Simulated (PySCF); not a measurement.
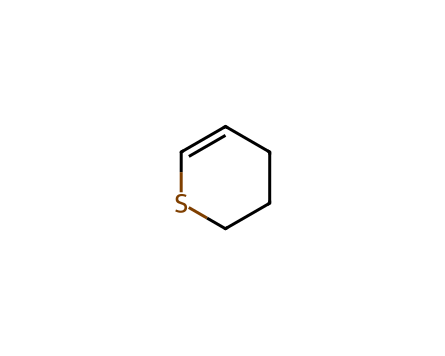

Computed geometry: GFN2-xTB optimisation. No frequency run is at hand to confirm it as a minimum. Properties computed with PBE0/pcSseg-1, gas phase (PySCF 2.14.0).

Predict the main results.

The species is C5H8S (`C1=CSCCC1`).
- dipole moment: 1.79 D
- HOMO energy (Kohn–Sham orbital): −5.95 eV
- LUMO energy (Kohn–Sham orbital): 0.37 eV
- HOMO–LUMO gap: 6.31 eV

Timing: the PBE0/pcSseg-1 NMR shielding run behind this (14 atoms in its input) took 12 s (wall time) on one thread (processor not recorded).
